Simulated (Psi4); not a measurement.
# C2H5N (aziridine) at 5 levels

Aim: a comparison of 5 runs (HF/STO-3G, B3LYP/6-31G*, M06-2X/6-311G**, MP2/def2-SVP, LCCD/DZ) of C2H5N (aziridine). 

The results are computed with Psi4 1.11.

4 further runs of the same task are left out: 4 set aside as unsound or not needed.

**1. Starting point**

C2H5N: 8 atoms, total charge 0, spin state singlet. As SMILES, `C1CN1`. Geometry: relaxed at GFN2-xTB.

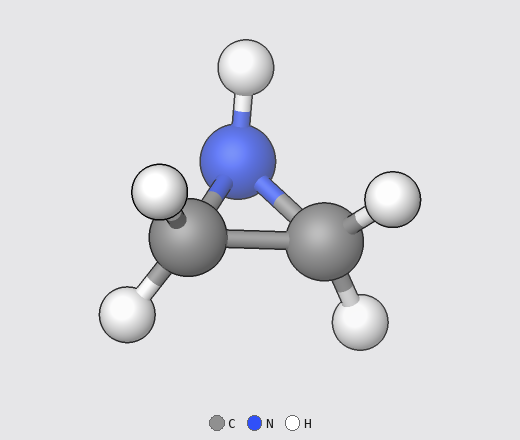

Viewed from a chosen angle; carbon grey, nitrogen blue, hydrogen white.

**2. Energy and forces at HF/STO-3G (run 1)**

calc.inp

```
memory 1.6 GB

molecule {
  0 1
  C
  C 1 1.477058
  N 1 1.443346 2 59.23521
  H 1 1.084248 3 119.83106 2 107.91789
  H 1 1.081468 4 114.32568 3 -141.86024
  H 2 1.081488 3 114.64455 1 110.29085
  H 2 1.084313 6 114.36274 3 -143.92818
  H 3 1.015349 1 114.13526 5 144.16297
  symmetry c1
  no_reorient
  no_com
}

set puream true
set e_convergence 1e-09
set d_convergence 1e-08
set scf_type pk

E, wfn = gradient('hf/STO-3G', return_wfn=True)
oeprop(wfn, 'DIPOLE', 'MAYER_INDICES', 'MULLIKEN_CHARGES')
```

Launch:

```console
$ psi4 calc.inp calc.out -n 1
```

calc.out:

```text
[...]
  Running in c1 symmetry.
[...]
  Nuclear repulsion =   76.851020660668667
[...]
  Multiplicity = 1
[...]
  Nalpha       = 12
  Nbeta        = 12
[...]
    Number of basis functions: 20
[...]
   @RHF iter   1:  -131.36344531063315   -2.18339e+00   1.06675e-02 DIIS/ADIIS
[...]
   @RHF iter  10:  -131.39558603457547   -8.52651e-14   2.30439e-09 DIIS
[...]
    Orbital Energies [Eh]
    ---------------------
    Doubly Occupied:
       1A    -15.333262     2A    -11.074707     3A    -11.074674
       4A     -1.227573     5A     -0.855969     6A     -0.806218
       7A     -0.666254     8A     -0.604792     9A     -0.496723
      10A     -0.437459    11A     -0.436024    12A     -0.325148
[...]
  @RHF Final Energy:  -131.39558603457547
   => Energetics <=
    Nuclear Repulsion Energy =             76.8510206606686666
    One-Electron Energy =                -329.8156072074369831
    Two-Electron Energy =                 121.5690005121928436
    Total Energy =                       -131.3955860345754729
[...]
  -Total Gradient:
     Atom            X                  Y                   Z
    ------   -----------------  -----------------  -----------------
       1        0.003469409562     0.016157972676     0.023216077360
       2        0.003572234679     0.016013648136    -0.023003119354
       3       -0.030630314148    -0.036373590631    -0.000075774770
       4        0.000237140697     0.000611439416    -0.000231299193
       5       -0.000981604161     0.002607922510     0.002872432197
       6       -0.000927658518     0.002540976092    -0.002930345082
       7        0.000144582591     0.000614687944     0.000212165049
       8        0.025116209297    -0.002173056143    -0.000060136207
[...]
 Multipole Moments:
 ------------------------------------------------------------------------------------
     Multipole            Electronic (a.u.)      Nuclear  (a.u.)        Total (a.u.)
 ------------------------------------------------------------------------------------
 L = 1.  Multiply by 2.5417464519 to convert [e a0] to [Debye]
 Dipole X            :          0.1264990           -0.6947732           -0.5682742
 Dipole Y            :          0.9676711           -1.3412817           -0.3736106
 Dipole Z            :          0.0007558           -0.0008176           -0.0000617
 Magnitude           :                                                    0.6800885
[...]
  Mulliken Charges: (a.u.)
   Center  Symbol    Alpha    Beta     Spin     Total
       1     C     3.03462  3.03462  0.00000 -0.06924
       2     C     3.03461  3.03461  0.00000 -0.06922
       3     N     3.66415  3.66415  0.00000 -0.32830
       4     H     0.46539  0.46539  0.00000  0.06923
       5     H     0.46061  0.46061  0.00000  0.07877
       6     H     0.46059  0.46059  0.00000  0.07882
       7     H     0.46537  0.46537  0.00000  0.06925
       8     H     0.41465  0.41465  0.00000  0.17069
   Total alpha = 12.00000, Total beta = 12.00000, Total charge =  0.00000
[...]
```

Wall time 1.4 s (1 thread of Intel Xeon 6975P-C (Granite Rapids), shared host); peak memory 0.18 GiB.

**3. Energy and gradient at B3LYP/6-31G(d) (spherical functions) (run 2)**

calc.dat

```
memory 1600 mb

molecule m {
  0 1
  C     -0.440320     0.368180    -0.532490
  C      0.705550     0.036090     0.338370
  N     -0.631410    -0.384560     0.684110
  H     -0.530100    -0.127020    -1.492860
  H     -0.842500     1.371820    -0.509460
  H      1.116380     0.804500     0.978980
  H      1.429340    -0.695250    -0.003690
  H     -0.806940    -1.373750     0.537050
  units angstrom
  symmetry c1
  no_reorient
  no_com
}

set {
  basis                6-31G*
  reference            rks
  puream               true
  e_convergence        1e-09
  d_convergence        1e-08
  scf_type             pk
  dft_radial_points    99
  dft_spherical_points 590
}

gradient('b3lyp')
print_variables()
```

Launch:

```console
$ psi4 calc.dat calc.out -n 1
```

calc.out:

```text
[...]
  Running in c1 symmetry.
[...]
  Nuclear repulsion =   76.851021358285763
[...]
  Multiplicity = 1
[...]
  Nalpha       = 12
  Nbeta        = 12
[...]
    Number of basis functions: 52
[...]
   @RKS iter   1:  -133.68740135015486   -3.64901e-02   1.26888e-02 ADIIS/DIIS
[...]
   @RKS iter  11:  -133.91551694650488   -3.97904e-13   1.37770e-09 DIIS
[...]
    Orbital Energies [Eh]
    ---------------------
    Doubly Occupied:
       1A    -14.315756     2A    -10.200568     3A    -10.200355
       4A     -0.958764     5A     -0.654536     6A     -0.613469
       7A     -0.520519     8A     -0.469170     9A     -0.372581
      10A     -0.344379    11A     -0.330249    12A     -0.236008
[...]
  @RKS Final Energy:  -133.91551694650488
   => Energetics <=
    Nuclear Repulsion Energy =             76.8510213582857631
    One-Electron Energy =                -331.6588168316695260
    Two-Electron Energy =                 136.8107115364861386
    DFT Exchange-Correlation Energy =     -15.9184330096072824
    Empirical Dispersion Energy =           0.0000000000000000
    VV10 Nonlocal Energy =                  0.0000000000000000
    Total Energy =                       -133.9155169465048800
[...]
 Multipole Moments:
 ------------------------------------------------------------------------------------
     Multipole            Electronic (a.u.)      Nuclear  (a.u.)        Total (a.u.)
 ------------------------------------------------------------------------------------
 L = 1.  Multiply by 2.5417464519 to convert [e a0] to [Debye]
 Dipole X            :          4.9494289           -4.6530915            0.2963374
 Dipole Y            :          0.2468004           -0.5404617           -0.2936612
 Dipole Z            :         -6.4246995            5.9225340           -0.5021655
 Magnitude           :                                                    0.6528575
[...]
  -Total Gradient:
     Atom            X                  Y                   Z
    ------   -----------------  -----------------  -----------------
       1        0.002046294002    -0.003727320065     0.010357392378
       2       -0.011052669366     0.000180921428     0.000367568848
       3        0.015215137237     0.004914469408    -0.018208925880
       4       -0.000821898954     0.002050407409     0.003375218826
       5        0.002777496387    -0.004533738457     0.001379460096
       6       -0.003411423976    -0.002667377204    -0.003353439600
       7       -0.002201224423     0.002388118226     0.002279035171
       8       -0.002552008540     0.001396228925     0.003804721029
[...]
```

It took 9.3 s on 1 thread of Intel Xeon 6975P-C (Granite Rapids), shared host; peak memory 0.89 GiB.

Runs 3 to 4 aren't shown in full; the table further down has their settings and results.

**4. The energy at LCCD/DZ (fitted SCF, Cartesian functions) (run 5)**

c2h5n.dat

```
memory 1600 MB

molecule {
  C     -0.440320     0.368180    -0.532490
  C      0.705550     0.036090     0.338370
  N     -0.631410    -0.384560     0.684110
  H     -0.530100    -0.127020    -1.492860
  H     -0.842500     1.371820    -0.509460
  H      1.116380     0.804500     0.978980
  H      1.429340    -0.695250    -0.003690
  H     -0.806940    -1.373750     0.537050
  units angstrom
  symmetry c1
}

set basis DZ
set reference rhf
set scf_type df
set cc_type conv

E = energy("lccd")
```

Launch:

```console
$ psi4 -i c2h5n.dat -o c2h5n.out -n 1
```

c2h5n.out:

```text
[...]
  Running in c1 symmetry.
[...]
  Nuclear repulsion =   76.851021358285763
[...]
  Multiplicity = 1
[...]
  Nalpha       = 12
  Nbeta        = 12
[...]
    Number of basis functions: 40
[...]
   @DF-RHF iter   1:  -132.92040121009691   -2.31527e-01   7.98862e-03 DIIS/ADIIS
[...]
   @DF-RHF iter  10:  -132.98249286943525   -2.70006e-12   4.27605e-09 DIIS
[...]
    Orbital Energies [Eh]
    ---------------------
    Doubly Occupied:
       1A    -15.556680     2A    -11.262979     3A    -11.262239
       4A     -1.291085     5A     -0.899773     6A     -0.846567
       7A     -0.710147     8A     -0.647612     9A     -0.529852
      10A     -0.489822    11A     -0.478906    12A     -0.382521
[...]
  @DF-RHF Final Energy:  -132.98249286943525
   => Energetics <=
    Nuclear Repulsion Energy =             76.8510213582857631
    One-Electron Energy =                -330.9506607789859913
    Two-Electron Energy =                 121.1171465512649803
    Total Energy =                       -132.9824928694352479
[...]
 Multipole Moments:
 ------------------------------------------------------------------------------------
     Multipole            Electronic (a.u.)      Nuclear  (a.u.)        Total (a.u.)
 ------------------------------------------------------------------------------------
 L = 1.  Multiply by 2.5417464519 to convert [e a0] to [Debye]
 Dipole X            :         -0.4879246            0.9208334            0.4329087
 Dipole Y            :         -0.3718866            0.0429031           -0.3289834
 Dipole Z            :          0.5011596           -1.1966513           -0.6954916
 Magnitude           :                                                    0.8828073
[...]
      * SCS-MP2 total energy:                 -133.306025819573
[...]
      * MP2 total energy:                     -133.296184634823
[...]
```

It took 2 s on 1 thread of Intel Xeon 6975P-C (Granite Rapids), shared host; peak memory 0.21 GiB.

**5. Overview of the runs**

```csv
run,level,integration grid,task,energy (Eh),dipole moment (D),HOMO energy (eV),LUMO energy (eV),wall time
1,HF/STO-3G,–,gradient,-131.395586,1.73,-8.85,13.16,1.4 s
2,B3LYP/6-31G* (spherical functions),99 radial × 590 angular,gradient,-133.915517,1.66,-6.42,2.30,9.3 s
3,M06-2X/6-311G**,99 radial × 590 angular,energy,-133.893783,1.67,-8.35,2.08,21 s
4,MP2/def2-SVP,–,energy,-133.388271,–,-10.53,4.90,2.2 s
5,"LCCD/DZ (fitted SCF, Cartesian functions)",–,energy,-133.333866,–,-10.41,6.30,2 s
```

**6. Results**

```
                                    quantity          value
                         run 5: total energy  -133.33387 Eh
  run 5: HOMO energy (Hartree–Fock orbitals)      -10.41 eV
  run 5: LUMO energy (Hartree–Fock orbitals)        6.30 eV
run 5: HOMO–LUMO gap (Hartree–Fock orbitals)       16.71 eV
                   run 5: correlation energy     -351.4 mEh
```

Over runs 1, 2, 3 the dipole moment (its size) runs from 1.66 D (B3LYP/6-31G*) to 1.73 D (HF/STO-3G). The two ends differ in method and basis. Over runs 1, 2, 3 the HOMO–LUMO gap runs from 8.72 eV (B3LYP/6-31G*) to 22.00 eV (HF/STO-3G). Totals of different functionals can't be ranked against each other. In run 1 the basis is minimal, so the values are rough. All runs together took 36 s, the longest 21 s.
